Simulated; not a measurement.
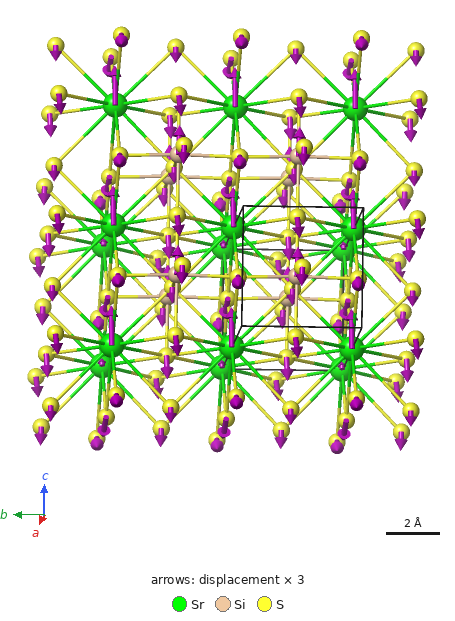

A relaxation of a crystal of SrSiS3 (built on the cubic perovskite type). The starting structure is drawn; purple arrows show the displacements (the part carried along by the change of the cell is left out), magnified 3 times.

A ball-and-stick model of the cell of the calculation, repeated 1 × 2 × 2 with one cell outlined, seen from a free direction.

Case: shaken.

Theory: DFT, PBEsol, plane waves, PAW. (plane-wave cutoff 420 eV; k-point mesh 2 × 4 × 4; occupations fermi dirac; smearing width 0.05 eV; no spin polarisation; cell and atoms relaxed; force threshold 0.01 eV/Å; at most 120 steps)

### What happened in the run?

The atom that moves furthest relative to the cell is a Sr atom (0.51 Å along +c). Largest moves by element: Sr 0.51 Å, S 0.42 Å, Si 0.41 Å. The volume changes by +8.5 %, with a 9.277 → 8.781 Å (−5.3 %), b 4.561 → 4.298 Å (−5.8 %), c 4.622 → 5.622 Å (+21.6 %), α 90.8° → 90.0°, β 89.9° → 90.0°. Some distances before and after: S–Si 2.287 → 3.499 Å, S–Si 2.349 → 3.499 Å, S–Sr 3.313 → 4.398 Å, S–Sr 3.342 → 4.398 Å. Near contacts open: S–Si (2.29 → 3.50 Å), S–Si (2.35 → 3.50 Å), S–Sr (3.31 → 4.40 Å), S–Sr (3.34 → 4.40 Å). Bond angles that change, for instance: S–Si–S 176.3° → 139.7°, Si–S–Si 176.3° → 139.7°, Si–S–Si 173.7° → 139.7°. The space group (tolerance 0.01 Å) goes from P1 (No. 1) to Pmm2 (No. 25). The energy falls by 1.538 eV per cell of the calculation in 17 accepted moves (19 points after the start). The largest force component goes from 0.25 to 0.0018 eV/Å. Pressure: 0.57 GPa at the start and 0.00 GPa at the end. At 2 points the geometry stayed and the basis and grid were re-selected for the new cell (energy shift of 24.3 meV per cell of the calculation at most each time).

Run time: the PBEsol relaxation behind this (10 atoms in its input) took 6 min of wall time on 2 threads of Intel Xeon at 2.5 GHz (Skylake/Cascade Lake), with a peak memory of 0.51 GiB. The command was `dft run input.yaml --threads 2 --pin off --max-ram 2211MiB --backend cpu --events-out ev --progress --plain --runs-dir out`. The host was shared, and the program was a development build.
